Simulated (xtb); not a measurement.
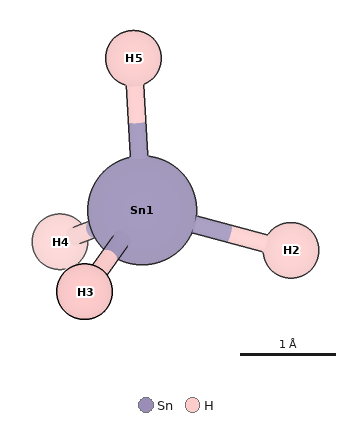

*The input geometry (ball-and-stick view, seen at a tilt; atoms are numbered from 1 in the order of the input). Sticks mark near contacts.*

## Energy and gradient calculation of SnH$_{4}$

SnH$_{4}$, computed with GFN1-xTB (xtb 6.7.1).

The geometry comes from this level: GFN2-xTB.

Input (geom.xyz):
```
5

Sn    -0.00099    -0.00023    -0.00048
H      0.01199    -0.01847     1.63822
H      1.54069     0.01076    -0.55487
H     -0.77974     1.34208    -0.52714
H     -0.77195    -1.33414    -0.55574
```

File .CHRG:
```
0
```

File .UHF:
```
0
```

Launched with:
```bash
xtb geom.xyz --json --gfn1 --grad > xtb.out 2> xtb.err
```

The program's output:
```
* xtb version 6.7.1
   ID    Z sym.   atoms
    1   50 Sn     1
    2    1 H      2-5

           -------------------------------------------------
          |                Calculation Setup                |
           -------------------------------------------------

          program call               : xtb geom.xyz --json --gfn1 --grad
          coordinate file            : geom.xyz
          omp threads                :                     1

########################################################################
[WARNING] Please study the warnings concerning your input carefully
-1- prog_main_parseArguments: The use of '--gfn1' is discouraged, please use '--gfn 1' next time
########################################################################

           -------------------------------------------------
          |                 G F N 1 - x T B                 |
           -------------------------------------------------

      * Hamiltonian:
        H0-scaling (s, p, d)           1.850000    2.250000    2.000000
        zeta-weighting                 0.000000
      * Dispersion:
        s8                             2.400000
        a1                             0.630000
        a2                             5.000000
        s9                             0.000000
      * Repulsion:
        kExp                           1.500000
        rExp                           1.000000
      * Coulomb:
        alpha                          2.000000
        third order                    atomic
        anisotropic                    false
      * Halogen bond correction:
        rad-scale                      1.300000
        damping                        0.440000

          ...................................................
          :                      SETUP                      :
          :.................................................:
          :  # basis functions                  18          :
          :  # atomic orbitals                  17          :
          :  # shells                           11          :
          :  # electrons                         8          :
          :  # halogen bonds                     0          :
          :  max. iterations                   250          :
          :  Hamiltonian                  GFN1-xTB          :
          :  restarted?                      false          :
          :  GBSA solvation                  false          :
          :  PC potential                    false          :
          :  electronic temp.          300.0000000     K    :
          :  accuracy                    1.0000000          :
          :  -> integral cutoff          0.2500000E+02      :
          :  -> integral neglect         0.1000000E-07      :
          :  -> SCF convergence          0.1000000E-05 Eh   :
          :  -> wf. convergence          0.2000000E-04 e    :
          :  Broyden damping             0.4000000          :
          :  net charge                          0          :
          :  unpaired electrons                  0          :
          ...................................................

 iter      E             dE          RMSdq      gap      omega  full diag
   1     -4.6539649 -0.465396E+01  0.105E+00    8.92       0.0  T
   2     -4.6540592 -0.943688E-04  0.577E-01    8.97       1.0  T
   3     -4.6540666 -0.731942E-05  0.615E-02    9.00       1.0  T
   4     -4.6540695 -0.297406E-05  0.333E-03    8.98      13.4  T
   5     -4.6540696 -0.227124E-07  0.107E-03    8.99      41.7  T
   6     -4.6540696 -0.430322E-11  0.550E-05    8.99     813.2  T
   7     -4.6540696 -0.376321E-11  0.486E-07    8.99   92016.1  T

   *** convergence criteria satisfied after 7 iterations ***

         #    Occupation            Energy/Eh            Energy/eV
      -------------------------------------------------------------
         1        2.0000           -0.9138227             -24.8664
         2        2.0000           -0.4729948             -12.8708
         3        2.0000           -0.4729163             -12.8687
         4        2.0000           -0.4727571             -12.8644 (HOMO)
         5                         -0.1425508              -3.8790 (LUMO)
         6                         -0.1423185              -3.8727
         7                         -0.1422606              -3.8711
         8                         -0.0862351              -2.3466
         9                         -0.0702258              -1.9109
       ...                                ...                  ...
        17                          1.3857509              37.7082
      -------------------------------------------------------------
                  HL-Gap            0.3302063 Eh            8.9854 eV
             Fermi-level           -0.3076540 Eh           -8.3717 eV

 SCC (total)                   0 d,  0 h,  0 min,  0.003 sec
 SCC setup                      ...        0 min,  0.000 sec (  2.917%)
 Dispersion                     ...        0 min,  0.000 sec (  1.080%)
 classical contributions        ...        0 min,  0.000 sec (  0.704%)
 integral evaluation            ...        0 min,  0.001 sec ( 21.943%)
 iterations                     ...        0 min,  0.001 sec ( 35.075%)
 molecular gradient             ...        0 min,  0.001 sec ( 34.077%)
 printout                       ...        0 min,  0.000 sec (  3.838%)

         :::::::::::::::::::::::::::::::::::::::::::::::::::::
         ::                     SUMMARY                     ::
         :::::::::::::::::::::::::::::::::::::::::::::::::::::
         :: total energy              -4.631691651323 Eh    ::
         :: gradient norm              0.000621818549 Eh/a0 ::
         :: HOMO-LUMO gap              8.985370991995 eV    ::
         ::.................................................::
         :: SCC energy                -4.654069563811 Eh    ::
         :: -> electrostatic           0.000085346846 Eh    ::
         :: repulsion energy           0.023116250621 Eh    ::
         :: dispersion energy         -0.000738338133 Eh    ::
         :: halogen bond corr.         0.000000000000 Eh    ::
         :: add. restraining           0.000000000000 Eh    ::
         :: total charge               0.000000000000 e     ::
         :::::::::::::::::::::::::::::::::::::::::::::::::::::

           -------------------------------------------------
          |                Property Printout                |
           -------------------------------------------------

    * Orbital Energies and Occupations

         #    Occupation            Energy/Eh            Energy/eV
      -------------------------------------------------------------
         1        2.0000           -0.9138227             -24.8664
         2        2.0000           -0.4729948             -12.8708
         3        2.0000           -0.4729163             -12.8687
         4        2.0000           -0.4727571             -12.8644 (HOMO)
         5                         -0.1425508              -3.8790 (LUMO)
         6                         -0.1423185              -3.8727
         7                         -0.1422606              -3.8711
         8                         -0.0862351              -2.3466
         9                         -0.0702258              -1.9109
        10                         -0.0701360              -1.9085
        11                         -0.0700675              -1.9066
        12                         -0.0687462              -1.8707
        13                         -0.0687449              -1.8706
        14                          0.0614914               1.6733
        15                          1.3826796              37.6246
       ...                                ...                  ...
        17                          1.3857509              37.7082
      -------------------------------------------------------------
                  HL-Gap            0.3302063 Eh            8.9854 eV
             Fermi-level           -0.3076540 Eh           -8.3717 eV

  Mulliken/CM5 charges         n(s)   n(p)   n(d)
     1Sn   -0.08124 -0.30100   1.867  2.150  0.065
     2H     0.02007  0.07495   0.980  0.000  0.000
     3H     0.02007  0.07502   0.980  0.000  0.000
     4H     0.02038  0.07527   0.980  0.000  0.000
     5H     0.02071  0.07576   0.979  0.000  0.000

Wiberg/Mayer (AO) data.
largest (>0.10) Wiberg bond orders for each atom

 ---------------------------------------------------------------------------
     #   Z sym  total        # sym  WBO       # sym  WBO       # sym  WBO
 ---------------------------------------------------------------------------
     1  50 Sn   3.042 --     3 H    0.761     2 H    0.761     4 H    0.760
                             5 H    0.760
     2   1 H    1.000 --     1 Sn   0.761
     3   1 H    1.000 --     1 Sn   0.761
     4   1 H    1.000 --     1 Sn   0.760
     5   1 H    1.000 --     1 Sn   0.760
 ---------------------------------------------------------------------------

Topologies differ in total number of bonds
Writing topology from bond orders to xtbtopo.mol

 dipole moment from electron density (au)
     X       Y       Z
  -0.0033  -0.0015  -0.0020  total (Debye):    0.011

           -------------------------------------------------
          | TOTAL ENERGY               -4.631691651323 Eh   |
          | GRADIENT NORM               0.000621818549 Eh/α |
          | HOMO-LUMO GAP               8.985370991995 eV   |
           -------------------------------------------------

------------------------------------------------------------------------
------------------------------------------------------------------------
 total:
 *  cpu-time:     0 d,  0 h,  0 min,  0.010 sec
 * ratio c/w:     0.996 speedup
 SCF:
 *  cpu-time:     0 d,  0 h,  0 min,  0.003 sec
 * ratio c/w:     1.000 speedup
```

Standard error:
```
normal termination of xtb
```

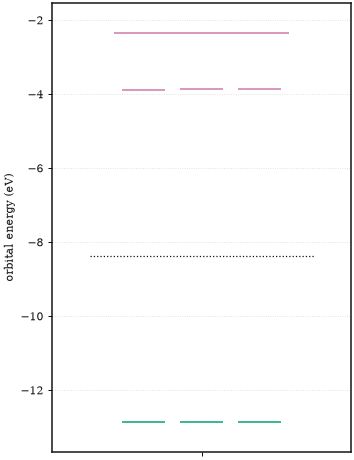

*Orbital energies near the frontier; the dotted line parts filled from empty levels, and levels within 0.02 eV of each other stand side by side.*

Highest filled −12.86 eV, lowest empty −3.88 eV, 8.98 eV apart.

Results in brief:

```json
{"quantity": "outcome", "value": "converged"}
{"quantity": "electrons treated", "value": "8"}
{"quantity": "total energy", "value": "−4.631692 hartree"}
{"quantity": "dispersion energy", "value": "−0.000738 hartree"}
{"quantity": "basis functions", "value": "18"}
{"quantity": "largest force", "value": "0.019 eV/Å"}
{"quantity": "HOMO", "value": "−12.86 eV"}
{"quantity": "LUMO", "value": "−3.88 eV"}
{"quantity": "dipole moment", "value": "0.01 D"}
{"quantity": "hardware", "value": "1 thread of Intel Xeon @ 2.50GHz (Skylake/Cascade Lake), 128 GiB of memory available, shared host"}
{"quantity": "peak memory", "value": "0.071 GiB"}
```
